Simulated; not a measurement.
# Run report: I₂, frequency calculation

I₂ (iodine), SMILES II, computed with wB97M-V/def2-TZVPD, RKS, core potentials def2-TZVPD.

The geometry was optimised with wB97M-V/def2-TZVPD. Figures and captions count atoms from 1; the log counts them from 0 in places.

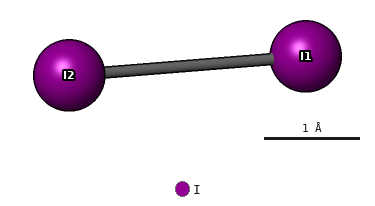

Fig. 1: The structure as given in the input (ball-and-stick view, seen at a tilt; atoms are numbered from 1 in the order of the input). Bond lengths as drawn: I–I 2.65 Å.

## Input file
```yaml
crystal:
  periodic: [false, false, false]
  atoms:
    - {symbol: I, position_ang: [0.000000, -0.000000, 0.008749]}
    - {symbol: I, position_ang: [-0.000000, 0.000000, 2.656261]}
basis:
  gaussian:
    orbitals: def2-TZVPD
phonons:
  temperatures: {t_min: 298.15, t_max: 298.15, t_step: 1}
hamiltonian:
  xc: {name: wB97M-V}
```

Hardware: 1 thread of Arm Neoverse V2, 24 GiB of memory available, shared host.

Command:
```bash
dft run molecule.yaml --threads 1 --pin off --max-ram 3480MiB --events-out events.jsonl --progress --plain --runs-dir runs
```

## The program's output
```
Functional definition: wB97M-V
  name "wB97M-V"
  parameter omega = 0.3/bohr
  parameter cx = 0.15
  parameter cx01 = 1.007
  parameter cx10 = 0.259
  parameter css00 = 0.443
  parameter css04 = -1.437
  parameter css10 = -4.535
  parameter css20 = -3.390
  parameter css43 = 4.278
  parameter cos00 = 1.000
  parameter cos10 = 1.358
  parameter cos20 = 2.924
  parameter cos21 = -8.812
  parameter cos60 = -1.390
  parameter cos61 = 9.142
  parameter b = 6.0
  parameter c = 0.01
  gx(w, u) = 1 - cx + cx01*u + cx10*w
  gss(w, u) = css00 + css04*u^4 + css10*w + css20*w^2 + css43*w^4*u^3
  gos(w, u) = cos00 + cos10*w + (cos20 + cos21*u)*w^2 + (cos60 + cos61*u)*w^6
  exchange = spin_sum(e_x_unif_sr(omega)*gx(b97_w, b97_u_x)) + cx*exact_x_sr(omega) + exact_x_lr(omega)
  correlation = spin_sum(e_c_pw_mod_same_spin*gss(b97_w, b97_u_same))
      + integral(e_c_pw_mod_opposite_spin*gos(b97_w_opposite, b97_u_opposite)) + vv10(b, c)
886 factors; their error is unknown
252 factors; integrals over basis functions are off by at most 1.7e-5 eV
mean field evaluation 1: about -16201.0790 eV, gradient 1.1e1 eV
mean field evaluation 2: about -16201.2219 eV, gradient 9.9e0 eV
mean field evaluation 4: about -16201.3337 eV, gradient 1.7e-1 eV
mean field evaluation 8: about -16201.6102 eV, gradient 1.3e-1 eV
mean field evaluation 16: about -16201.6102 eV, gradient 4.0e-5 eV
mean field -16201.61019229 eV, -595.3981927207 hartree, gradient 1.7e-5 eV, S^2 0.000000; 0 other end points of the search recorded, 0 dependent functions left out
the calculation of the forces begins
reference -16201.61023797 eV, -595.3981943996 hartree; 25, 25 occupied and 93, 93 virtual orbitals, 886 factors
these checks for a lower state are left out or cut short: stability, starts, cluster_reference, orbital_swaps, neighbouring_geometries, increment
886 factors; their error is unknown
252 factors; integrals over basis functions are off by at most 1.7e-5 eV
mean field -16201.61019228 eV, -595.3981927206 hartree, gradient 2.2e-6 eV, S^2 0.000000; 0 other end points of the search recorded, 0 dependent functions left out
the calculation of the forces begins
reference -16201.61023797 eV, -595.3981943995 hartree; 25, 25 occupied and 93, 93 virtual orbitals, 886 factors
these checks for a lower state are left out or cut short: stability, starts, cluster_reference, orbital_swaps, neighbouring_geometries, increment
886 factors; their error is unknown
252 factors; integrals over basis functions are off by at most 1.7e-5 eV
mean field evaluation 32: about -16201.6102 eV, gradient 2.2e-6 eV
mean field -16201.61019228 eV, -595.3981927206 hartree, gradient 2.2e-6 eV, S^2 0.000000; 0 other end points of the search recorded, 0 dependent functions left out
the calculation of the forces begins
reference -16201.61023797 eV, -595.3981943995 hartree; 25, 25 occupied and 93, 93 virtual orbitals, 886 factors
these checks for a lower state are left out or cut short: stability, starts, cluster_reference, orbital_swaps, neighbouring_geometries, increment
886 factors; their error is unknown
252 factors; integrals over basis functions are off by at most 1.7e-5 eV
mean field -16201.61019228 eV, -595.3981927206 hartree, gradient 2.2e-6 eV, S^2 0.000000; 0 other end points of the search recorded, 0 dependent functions left out
the calculation of the forces begins
reference -16201.61023797 eV, -595.3981943995 hartree; 25, 25 occupied and 93, 93 virtual orbitals, 886 factors
these checks for a lower state are left out or cut short: stability, starts, cluster_reference, orbital_swaps, neighbouring_geometries, increment
886 factors; their error is unknown
252 factors; integrals over basis functions are off by at most 1.7e-5 eV
mean field -16201.61019228 eV, -595.3981927206 hartree, gradient 2.2e-6 eV, S^2 0.000000; 0 other end points of the search recorded, 0 dependent functions left out
the calculation of the forces begins
reference -16201.61023797 eV, -595.3981943995 hartree; 25, 25 occupied and 93, 93 virtual orbitals, 886 factors
these checks for a lower state are left out or cut short: stability, starts, cluster_reference, orbital_swaps, neighbouring_geometries, increment
886 factors; their error is unknown
252 factors; integrals over basis functions are off by at most 1.6e-5 eV
mean field -16201.61015592 eV, -595.3981913843 hartree, gradient 2.2e-6 eV, S^2 0.000000; 0 other end points of the search recorded, 0 dependent functions left out
the calculation of the forces begins
reference -16201.61020164 eV, -595.3981930643 hartree; 25, 25 occupied and 93, 93 virtual orbitals, 886 factors
these checks for a lower state are left out or cut short: stability, starts, cluster_reference, orbital_swaps, neighbouring_geometries, increment
886 factors; their error is unknown
252 factors; integrals over basis functions are off by at most 1.7e-5 eV
mean field evaluation 64: about -16201.6101 eV, gradient 2.2e-6 eV
mean field -16201.61014914 eV, -595.3981911353 hartree, gradient 2.2e-6 eV, S^2 0.000000; 0 other end points of the search recorded, 0 dependent functions left out
the calculation of the forces begins
reference -16201.61019480 eV, -595.3981928131 hartree; 25, 25 occupied and 93, 93 virtual orbitals, 886 factors
Total energy: -16201.61023797 eV, -595.3981943996 hartree
Atom 0 at     0.000000     0.000000     0.008749 Å, force    -0.000000    -0.000000     0.001407 eV/Å
Atom 1 at     0.000000     0.000000     2.656261 Å, force     0.000000    -0.000000    -0.001407 eV/Å
Dipole moment:     0.000000    -0.000000    -0.000000 e Å
Vibrations: 233.49 cm⁻¹, zero-point energy 0.014475 eV
```

## Results in brief

```tsv
quantity	value
outcome	converged
total energy	−595.398194 hartree
basis functions	118
largest force	0.001 eV/Å
zero-point energy	0.000532 hartree
dipole moment	0.00 D
wavenumbers, lowest and highest	233 cm⁻¹
wall time	50 s
peak memory	0.3 GiB
```
